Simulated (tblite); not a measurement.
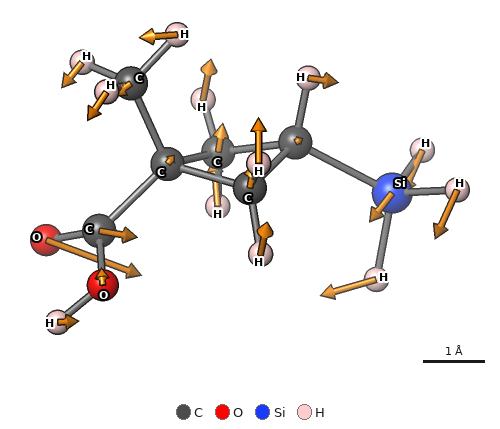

A relaxation of C₆H₁₂O₂Si. The starting structure is drawn; orange arrows show the displacements, at their true length. The two geometries are superimposed by the best rigid fit.

The picture is a ball-and-stick view, seen at a tilt.

Level of theory: GFN2-xTB geometry optimisation, gas phase in tblite 0.8.0. 

### Which element moves most?

Oxygen: up to 1.72 Å, against 0.98 Å for hydrogen.

### What did the optimiser do to the structure, and how much energy did it gain?

An O atom moves most after the best rigid fit: 1.72 Å. Largest moves by element: O 1.72 Å, H 0.98 Å, C 0.67 Å, Si 0.63 Å. Near-neighbour distances that change, for instance: C–C 1.569 → 1.510 Å, C–C 1.550 → 1.523 Å, H–Si 1.489 → 1.464 Å, C–O 1.228 → 1.203 Å. Bond angles that change, for instance: C–C–C 117.4° → 110.7°, C–O–H 103.3° → 110.1°, O–C–O 118.1° → 121.9°. Among other motions, torsion angles change about C–C by about 50°, C–C by about 30°, C–C by about 30°. After 103 geometry steps the energy has fallen by 33.3 kJ/mol. The run took 0.88 s on 1 thread of Arm Neoverse V1, with other jobs on the host.
